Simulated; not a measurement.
# Geometry relaxation, with input and output: BPH$_{5}$ClO

The run: geometry relaxation of BPH$_{5}$ClO. Method and program: RKS LDA/6-31G*.

The input holds or restrains some coordinates. It belongs to a series of runs on one base structure; here: pulled along the bonds that form and break, towards end B. Figures and captions count atoms from 1; the log counts them from 0 in places.

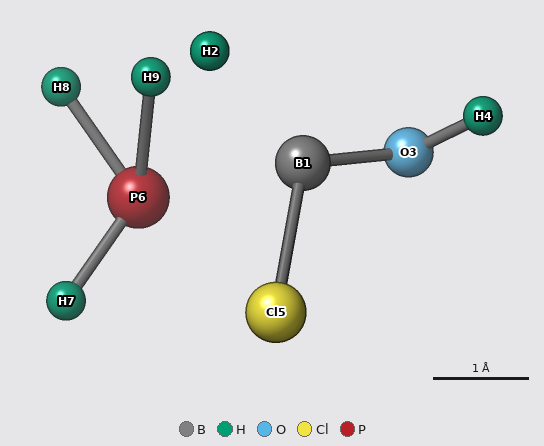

**Figure 1.** The starting structure (ball-and-stick view, seen at a tilt; atoms are numbered from 1 in the order of the input). Bond lengths as drawn: B–Cl 1.86 Å, B–O 1.41 Å, H–O 1.01 Å and H–P 1.42 to 1.56 Å.

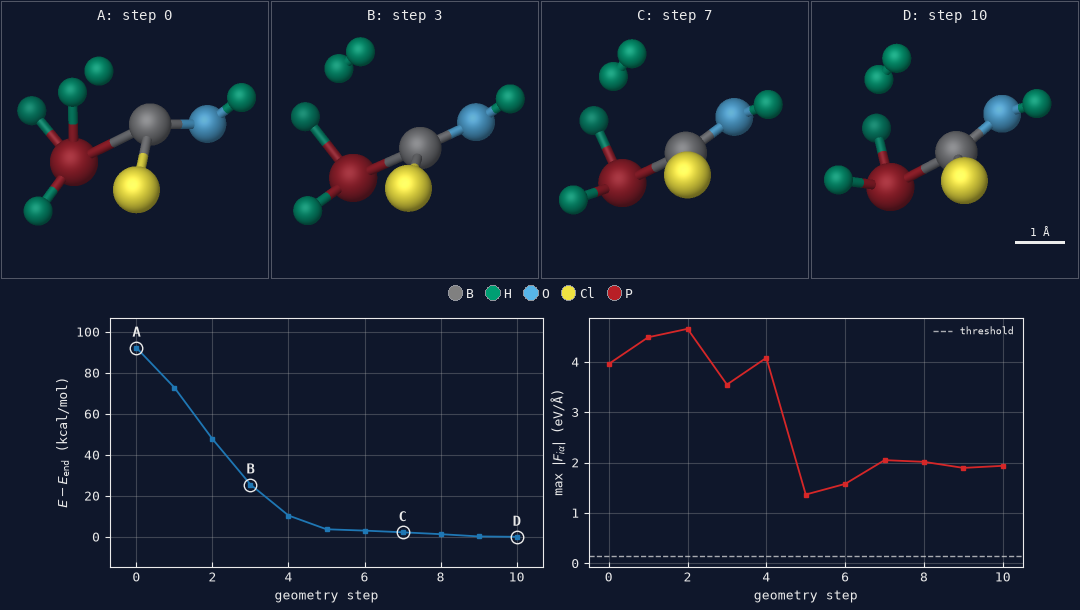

**Figure 2.** Frames of the restrained relaxation (ball-and-stick view, seen at a tilt) above the curves, on which the letters mark them (the first geometry is step 0 here and step 1 in the log).

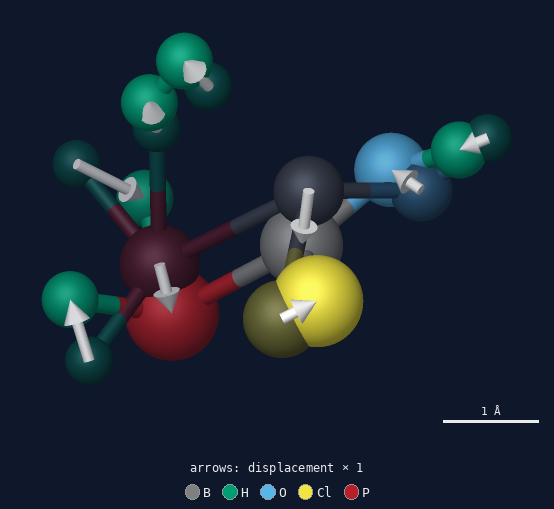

**Figure 3.** Start (faint) and end (solid) with the displacements as white arrows, at true length (ball-and-stick view, seen at a tilt). The two geometries are laid on each other by the best rigid fit. Over 10 geometry steps the energy falls by 92.2 kcal/mol. The largest force component goes from 4 to 1.9 eV/Å. The largest move after the best rigid fit is that of H8, 0.95 Å. By element the largest moves are H 0.95 Å, B 0.70 Å, P 0.56 Å, Cl 0.42 Å, O 0.41 Å. Among the contacts that change: P6–H9 1.564 → 2.628 Å, B1–P6 2.210 → 1.911 Å, H2–H9 0.884 → 0.721 Å, B1–Cl5 1.860 → 1.775 Å. Bonds break: P6–H9 (1.56 → 2.63 Å). Among the angles that change: Cl5–B1–P6 92.8° → 119.8°, H7–P6–H8 109.4° → 95.2°, O3–B1–P6 105.4° → 119.2°. (Atoms are counted from 1 in the order of the input.)

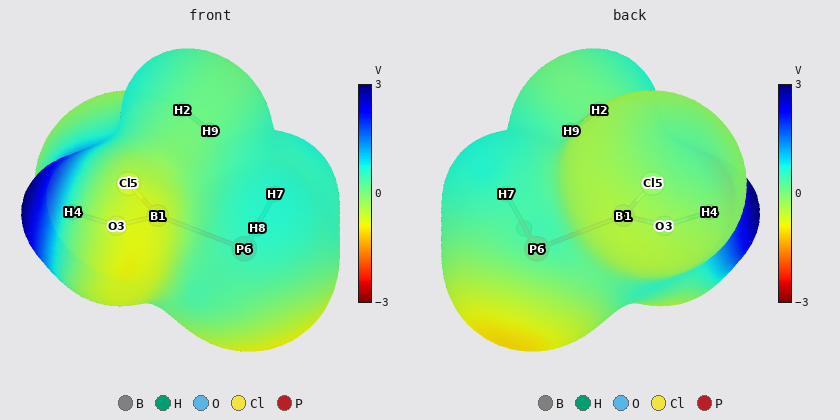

**Figure 4.** The molecular electrostatic potential painted on the density surface at 0.002 e/bohr³, seen at a tilt and from behind; the colour scale runs from red (negative) to blue (positive).

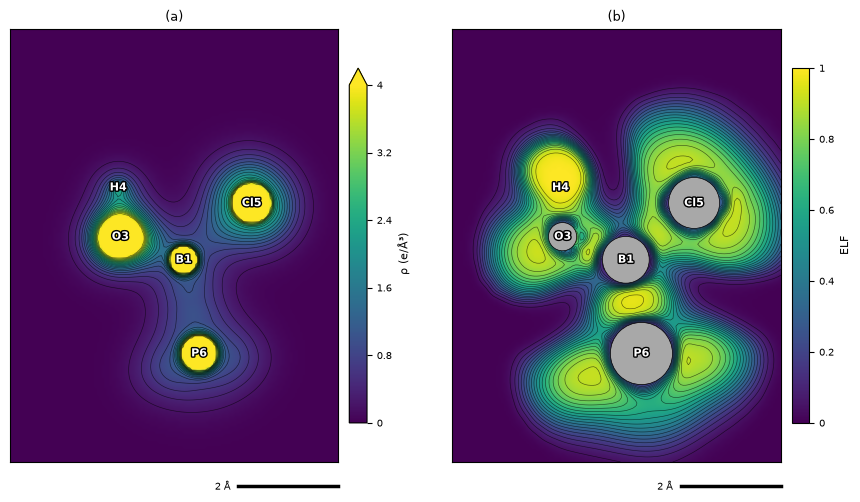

**Figure 5.** (a) total electron density; (b) electron localisation function on the plane of atoms B1, O3 and H4. Grey discs, where drawn, cover atomic cores. Atoms in the plane: B, O, H, Cl and P. B–O (1.35 Å): ρ is about 2.2 e/Å³ halfway; the ELF peaks at about 0.90 between the atoms (a shared but strongly polarised pair). O–H (0.98 Å): ρ is about 3.5 e/Å³ halfway, with its minimum of 2.2 e/Å³ about 0.8 Å from O; the ELF climbs to about 1 towards the hydrogen, as it does in any bond to H (a covalent bond by its length).

The input that produced these results follows, with the program's output.

**Input**
```yaml
crystal:
  periodic: [false, false, false]
  atoms:
    - { symbol: B, position_ang: [0.0, 0.0, 0.0] }
    - { symbol: H, position_ang: [0.0, 0.0, 1.54] }
    - { symbol: O, position_ang: [1.2211, 0.0, -0.705] }
    - { symbol: H, position_ang: [1.5209, -0.9519, -0.8599] }
    - { symbol: Cl, position_ang: [-1.6108, 0.0, -0.93] }
    - { symbol: P, position_ang: [-0.2764, 2.079, 0.6969] }
    - { symbol: H, position_ang: [-1.5961, 2.5082, 0.396] }
    - { symbol: H, position_ang: [-0.0678, 2.1402, 2.1001] }
    - { symbol: H, position_ang: [-0.1152, 0.8664, 1.6712] }
basis:
  gaussian: { orbitals: "6-31G*" }
hamiltonian:
  xc: lda
relax:
  f_tol: 0.15
  max_steps: 25
  restrain:
    - { distance: [0, 5], at: 1.91, k: 30.0 }
    - { distance: [8, 1], at: 0.66, k: 30.0 }
    - { distance: [0, 1], at: 2.39, k: 30.0 }
    - { distance: [8, 5], at: 2.62, k: 30.0 }
output:
  orbitals: {}
```

Launched with:
```bash
dft run input.yaml --threads 1 --pin off --max-ram 2048MiB --backend cpu --events-out ev --progress --plain --runs-dir out
```

**The program's output**
```
The last accepted step is kept in [file] (removed where the run ends without a failure and the disk answers)
Engine: dft, aarch64-unknown-linux-gnu
Functional definition: SPW92
  exchange = slater_x
  correlation = pw_c
945 factors; their error is unknown
mean field evaluation 1: about -24509.6594 eV, gradient 4.9e1 eV
mean field evaluation 2: about -24470.5469 eV, gradient 1.4e2 eV
mean field evaluation 4: about -24513.5819 eV, gradient 1.3e1 eV
mean field evaluation 8: about -24514.2074 eV, gradient 1.2e-1 eV
mean field evaluation 16: about -24514.1678 eV, gradient 5.2e-4 eV
mean field -24514.16775453 eV, -900.8790486794 hartree, gradient 2.1e-5 eV, S^2 0.000000; 0 other end points of the search recorded, 0 dependent functions left out
the calculation of the forces begins
reference -24514.16778240 eV, -900.8790497034 hartree; 25, 25 occupied and 53, 53 virtual orbitals, 945 factors
relax step   1: F+E_penalty+E_count = -24514.16775453 eV  Δ(F+E_penalty+E_count) = +0.000e0 eV  max|allowed force component| = 3.959e0 eV/Å  E_restraint = 29.67094837 eV  max|allowed force component, restraints' pulls added| = 3.154e1 eV/Å  Δτ_max = 0.0000 Å  (29 SCF iters, accepted)
  distance B 0 - P 5 = 2.2100 Å
  distance H 8 - H 1 = 0.8838 Å
  distance B 0 - H 1 = 1.5400 Å
  distance H 8 - P 5 = 1.5639 Å
these checks for a lower state are left out or cut short: starts, cluster_reference, orbital_swaps, neighbouring_geometries, increment
945 factors; their error is unknown
mean field -24515.01072039 eV, -900.9100271031 hartree, gradient 1.5e-5 eV, S^2 0.000000; 0 other end points of the search recorded, 0 dependent functions left out
[... from here on the field's lines of each further geometry are left out, up to the last ...]
relax step   2: F+E_penalty+E_count = -24515.01072039 eV  Δ(F+E_penalty+E_count) = -8.430e-1 eV  max|allowed force component| = 4.488e0 eV/Å  E_restraint = 13.73006551 eV  max|allowed force component, restraints' pulls added| = 1.861e1 eV/Å  Δτ_max = 0.1949 Å  (39 SCF iters, accepted)
relax step   3: F+E_penalty+E_count = -24516.09781134 eV  Δ(F+E_penalty+E_count) = -1.087e0 eV  max|allowed force component| = 4.656e0 eV/Å  E_restraint = 4.29677578 eV  max|allowed force component, restraints' pulls added| = 9.880e0 eV/Å  Δτ_max = 0.1950 Å  (33 SCF iters, accepted)
relax step   4: F+E_penalty+E_count = -24517.06147401 eV  Δ(F+E_penalty+E_count) = -9.637e-1 eV  max|allowed force component| = 3.549e0 eV/Å  E_restraint = 0.42859069 eV  max|allowed force component, restraints' pulls added| = 3.435e0 eV/Å  Δτ_max = 0.1948 Å  (35 SCF iters, accepted)
relax step   5: F+E_penalty+E_count = -24517.71648245 eV  Δ(F+E_penalty+E_count) = -6.550e-1 eV  max|allowed force component| = 4.080e0 eV/Å  E_restraint = 0.06799534 eV  max|allowed force component, restraints' pulls added| = 4.080e0 eV/Å  Δτ_max = 0.1946 Å  (34 SCF iters, accepted)
relax step   6: F+E_penalty+E_count = -24518.00778209 eV  Δ(F+E_penalty+E_count) = -2.913e-1 eV  max|allowed force component| = 1.365e0 eV/Å  E_restraint = 0.11338197 eV  max|allowed force component, restraints' pulls added| = 1.156e0 eV/Å  Δτ_max = 0.1976 Å  (27 SCF iters, accepted)
relax step   7: F+E_penalty+E_count = -24518.03599886 eV  Δ(F+E_penalty+E_count) = -2.822e-2 eV  max|allowed force component| = 1.576e0 eV/Å  E_restraint = 0.07726914 eV  max|allowed force component, restraints' pulls added| = 6.264e-1 eV/Å  Δτ_max = 0.0916 Å  (27 SCF iters, accepted)
relax step   8: F+E_penalty+E_count = -24518.07181285 eV  Δ(F+E_penalty+E_count) = -3.581e-2 eV  max|allowed force component| = 2.048e0 eV/Å  E_restraint = 0.05027230 eV  max|allowed force component, restraints' pulls added| = 4.998e-1 eV/Å  Δτ_max = 0.1955 Å  (27 SCF iters, accepted)
relax step   9: F+E_penalty+E_count = -24518.11111470 eV  Δ(F+E_penalty+E_count) = -3.930e-2 eV  max|allowed force component| = 2.015e0 eV/Å  E_restraint = 0.05387763 eV  max|allowed force component, restraints' pulls added| = 5.813e-1 eV/Å  Δτ_max = 0.1947 Å  (27 SCF iters, accepted)
relax step  10: F+E_penalty+E_count = -24518.15893619 eV  Δ(F+E_penalty+E_count) = -4.782e-2 eV  max|allowed force component| = 1.894e0 eV/Å  E_restraint = 0.05918488 eV  max|allowed force component, restraints' pulls added| = 2.208e-1 eV/Å  Δτ_max = 0.2000 Å  (27 SCF iters, accepted)
the calculation of the forces begins
reference -24518.16775271 eV, -901.0260459013 hartree; 25, 25 occupied and 53, 53 virtual orbitals, 945 factors
relax step  11: F+E_penalty+E_count = -24518.16772575 eV  Δ(F+E_penalty+E_count) = -8.790e-3 eV  max|allowed force component| = 1.935e0 eV/Å  E_restraint = 0.05767644 eV  max|allowed force component, restraints' pulls added| = 8.875e-2 eV/Å  Δτ_max = 0.0657 Å  (27 SCF iters, accepted)
  distance B 0 - P 5 = 1.9113 Å
  distance H 8 - H 1 = 0.7209 Å
  distance B 0 - H 1 = 2.3985 Å
  distance H 8 - P 5 = 2.6281 Å
945 factors; their error is unknown
mean field evaluation 96: about -24518.1677 eV, gradient 1.9e-5 eV
mean field -24518.16772575 eV, -901.0260449103 hartree, gradient 1.9e-5 eV, S^2 0.000000; 1 other end points of the search recorded, 0 dependent functions left out
the calculation of the forces begins
reference -24518.16775271 eV, -901.0260459013 hartree; 25, 25 occupied and 53, 53 virtual orbitals, 945 factors
Total energy: -24518.16775271 eV, -901.0260459013 hartree
Atom 0 at    -0.023223     0.607986    -0.304256 Å, force     0.128539     0.070568    -0.236978 eV/Å
Atom 1 at    -0.336899    -0.353627     1.870576 Å, force     0.218160    -1.935492     0.288925 eV/Å
Atom 2 at     1.236156     0.135510    -0.330973 Å, force    -0.018205     0.063692     0.026287 eV/Å
Atom 3 at     1.292725    -0.757387    -0.731516 Å, force    -0.003909    -0.057120    -0.028919 eV/Å
Atom 4 at    -1.347893    -0.345314    -1.001429 Å, force    -0.028919    -0.014141    -0.007576 eV/Å
Atom 5 at    -0.329947     2.419574     0.222205 Å, force    -0.018883     0.257080    -0.133538 eV/Å
Atom 6 at    -1.522184     2.160896     0.973013 Å, force    -0.013510     0.003981    -0.000839 eV/Å
Atom 7 at     0.543614     2.414215     1.360417 Å, force     0.009387    -0.019158    -0.021309 eV/Å
Atom 8 at    -0.436648     0.360046     1.851262 Å, force    -0.272659     1.630589     0.113948 eV/Å
Dipole moment:     0.173276    -0.318658     0.126763 e Å
```

**Trajectory as extended XYZ (Å, eV, eV/Å), 11 frames, from step=1 to step=11**
```
9
Properties=species:S:1:pos:R:3:forces:R:3 step=1 energy=-24514.16775
B     0.0000    0.0000    0.0000    0.5612   2.5215   0.2600
H     0.0000    0.0000    1.5400    0.4351  -3.9588  -1.1611
O     1.2211    0.0000   -0.7050   -1.0287  -1.6204   1.0423
H     1.5209   -0.9519   -0.8599   -0.3014   1.1429   0.2016
Cl   -1.6108    0.0000   -0.9300    0.7137  -0.9093   0.8829
P    -0.2764    2.0790    0.6969    1.3707   2.6401  -2.5384
H    -1.5961    2.5082    0.3960   -0.4605  -0.2389   0.7621
H    -0.0678    2.1402    2.1001    0.0015   0.8131   0.6203
H    -0.1152    0.8664    1.6712   -1.2916  -0.3902  -0.0698
9
Properties=species:S:1:pos:R:3:forces:R:3 step=2 energy=-24515.01072
B    -0.0075    0.1095   -0.1112   -0.4671   4.4882  -0.6729
H     0.0033   -0.0362    1.7040    0.5195  -3.4466   0.1309
O     1.2310   -0.0037   -0.7123   -0.9413  -1.4754   1.4966
H     1.5152   -0.9486   -0.8561   -0.2049   0.5998  -0.2066
Cl   -1.6192   -0.0095   -0.9342    0.5599  -1.5142   0.4235
P    -0.2585    2.1637    0.5647    2.1237   0.8609  -0.6619
H    -1.6092    2.5098    0.3994   -0.6806  -0.2885   0.4045
H    -0.0712    2.1492    2.0710   -0.4880   0.1480  -1.1563
H    -0.1082    0.7077    1.7840   -0.4211   0.6279   0.2422
9
Properties=species:S:1:pos:R:3:forces:R:3 step=3 energy=-24516.09781
B    -0.0275    0.2653   -0.2267    0.1152   3.4739  -0.7551
H     0.0100   -0.0884    1.8399    0.7136  -4.6557   0.2549
O     1.2294   -0.0145   -0.6948   -0.9898  -0.7422   1.2640
H     1.5072   -0.9481   -0.8589   -0.4014   0.2981  -0.2454
Cl   -1.6207   -0.0356   -0.9367    0.1806  -1.4153  -0.1258
P    -0.2291    2.2298    0.4394    1.7093   0.2407   1.1042
H    -1.6168    2.5042    0.4012   -0.4286  -0.4023   0.1991
H    -0.0813    2.1450    2.0404   -0.3754   0.3777  -2.3292
H    -0.0955    0.5842    1.9056   -0.5237   2.8251   0.6334
9
Properties=species:S:1:pos:R:3:forces:R:3 step=4 energy=-24517.06147
B    -0.0352    0.4363   -0.3197    0.5358   0.9787  -0.5668
H     0.0238   -0.1890    1.9370    0.5931  -3.5488  -0.0949
O     1.2147   -0.0153   -0.6600   -0.9397   0.2405   0.9714
H     1.4785   -0.9419   -0.8629   -0.6918   0.2754  -0.1372
Cl   -1.6131   -0.0748   -0.9436    0.2822  -0.8703  -0.1323
P    -0.1929    2.2893    0.3523    0.6536   0.5099   1.8014
H    -1.6177    2.4877    0.4035    0.1200  -0.3766  -0.0406
H    -0.0874    2.1649    1.9579   -0.0364   0.2641  -2.4369
H    -0.0950    0.4847    2.0449   -0.5168   2.5271   0.6358
9
Properties=species:S:1:pos:R:3:forces:R:3 step=5 energy=-24517.71648
B    -0.0117    0.5407   -0.3238   -3.9340   1.7505   0.3369
H     0.0387   -0.2961    1.9422    0.4332  -2.0928  -0.1504
O     1.1372    0.0514   -0.5301    4.0804  -2.1255  -0.4172
H     1.3477   -0.8620   -0.8586   -0.6165   0.6600   0.0900
Cl   -1.5450   -0.1572   -0.9393    0.2782  -0.2986   0.0027
P    -0.1434    2.3455    0.3513   -0.2502   0.8249  -0.3467
H    -1.5831    2.4408    0.3926    0.2326  -0.0917  -0.0417
H    -0.0487    2.1939    1.7694    0.1955  -0.1335  -0.0090
H    -0.1161    0.3849    2.1054   -0.4193   1.5067   0.5354
9
Properties=species:S:1:pos:R:3:forces:R:3 step=6 energy=-24518.00778
B    -0.0623    0.6055   -0.2832    0.2418  -0.4368  -0.3186
H     0.0549   -0.4065    1.9100    0.2635  -1.3653   0.2139
O     1.1550    0.0446   -0.4132    0.3008   0.2029   0.0635
H     1.3245   -0.8474   -0.7966   -0.6285   0.3282   0.1162
Cl   -1.5313   -0.1960   -0.8774    0.0861  -0.1034  -0.0721
P    -0.1665    2.4255    0.3220   -0.0656   0.4596  -0.2251
H    -1.5985    2.4681    0.3897    0.0403  -0.0005   0.0797
H     0.0059    2.2384    1.7349    0.0852  -0.0692  -0.0784
H    -0.1059    0.3096    1.9230   -0.3237   0.9844   0.2208
9
Properties=species:S:1:pos:R:3:forces:R:3 step=7 energy=-24518.03600
B    -0.0542    0.5904   -0.2668    0.1856  -0.2777  -0.6138
H    -0.0218   -0.3615    1.9322    0.2897  -1.5763   0.2164
O     1.1760    0.0734   -0.4384    0.2724   0.1719   0.2018
H     1.3103   -0.8116   -0.8427   -0.4653   0.1349   0.0858
Cl   -1.4885   -0.2596   -0.8878    0.0766  -0.0198   0.0526
P    -0.1634    2.4165    0.3098   -0.1048   0.3986  -0.1753
H    -1.5893    2.4391    0.4546    0.0097  -0.0067   0.0853
H     0.0850    2.2039    1.7063    0.0784   0.0448  -0.0421
H    -0.1783    0.3514    1.9421   -0.3423   1.1303   0.1893
9
Properties=species:S:1:pos:R:3:forces:R:3 step=8 energy=-24518.07181
B    -0.0317    0.6277   -0.3061   -0.1520  -0.3944  -0.1457
H    -0.1402   -0.3611    1.8712    0.3910  -2.0484   0.3434
O     1.2061    0.1286   -0.4140    0.4228   0.0300  -0.0622
H     1.2712   -0.7818   -0.7763   -0.1847   0.0712   0.0506
Cl   -1.4143   -0.3719   -0.8291    0.0533   0.2202  -0.0803
P    -0.1853    2.4427    0.2728   -0.4965   0.4262   0.0979
H    -1.5956    2.3875    0.6220    0.3889  -0.0132  -0.0629
H     0.2633    2.2322    1.6312    0.0267   0.0307  -0.2798
H    -0.2978    0.3381    1.8375   -0.4494   1.6777   0.1390
9
Properties=species:S:1:pos:R:3:forces:R:3 step=9 energy=-24518.11111
B    -0.0340    0.6133   -0.2925   -0.0559  -0.1418  -0.4610
H    -0.2276   -0.3475    1.8949    0.2861  -2.0148   0.3695
O     1.2212    0.1462   -0.3906    0.1360  -0.1127   0.0627
H     1.2595   -0.7662   -0.7536   -0.0200   0.0626   0.0062
Cl   -1.3742   -0.3841   -0.9394    0.1363   0.2606   0.1340
P    -0.2409    2.4396    0.2427   -0.4658   0.1290   0.4727
H    -1.6011    2.2932    0.7684    0.5813   0.0537  -0.1290
H     0.4244    2.2886    1.5375   -0.2390   0.0778  -0.4992
H    -0.3516    0.3588    1.8419   -0.3590   1.6857   0.0440
9
Properties=species:S:1:pos:R:3:forces:R:3 step=10 energy=-24518.15894
B    -0.0214    0.5983   -0.2942   -0.0240   0.1615  -0.1958
H    -0.3052   -0.3438    1.8935    0.2502  -1.8942   0.3350
O     1.2322    0.1156   -0.3013    0.0851  -0.0314  -0.1681
H     1.2904   -0.7399   -0.7826    0.0086   0.0022   0.1280
Cl   -1.3445   -0.3453   -0.9978   -0.0818  -0.0726  -0.0805
P    -0.3210    2.4179    0.2125    0.0124   0.2104   0.0755
H    -1.5433    2.2086    0.9402    0.0580  -0.0437  -0.0888
H     0.5101    2.3632    1.3847    0.0132   0.0743  -0.0796
H    -0.4216    0.3672    1.8542   -0.3216   1.5934   0.0743
9
Properties=species:S:1:pos:R:3:forces:R:3 step=11 energy=-24518.16773
B    -0.0232    0.6080   -0.3043    0.1285   0.0706  -0.2370
H    -0.3369   -0.3536    1.8706    0.2182  -1.9355   0.2889
O     1.2362    0.1355   -0.3310   -0.0182   0.0637   0.0263
H     1.2927   -0.7574   -0.7315   -0.0039  -0.0571  -0.0289
Cl   -1.3479   -0.3453   -1.0014   -0.0289  -0.0141  -0.0076
P    -0.3299    2.4196    0.2222   -0.0189   0.2571  -0.1335
H    -1.5222    2.1609    0.9730   -0.0135   0.0040  -0.0008
H     0.5436    2.4142    1.3604    0.0094  -0.0192  -0.0213
H    -0.4366    0.3600    1.8513   -0.2727   1.6306   0.1139
```

**Results in brief**

```json
{"quantity": "outcome", "value": "converged under the restraints of the input"}
{"quantity": "total energy", "value": "−24518.1678 eV"}
{"quantity": "mean-field energy", "value": "−24518.1678 eV"}
{"quantity": "largest force (length of the vector) at the end, held atoms and coordinates included", "value": "1.969 eV/Å"}
{"quantity": "hardware", "value": "1 thread of Arm Neoverse V1, 24 GiB of memory available, shared host"}
{"quantity": "wall time", "value": "23 s"}
{"quantity": "peak memory", "value": "0.14 GiB"}
```
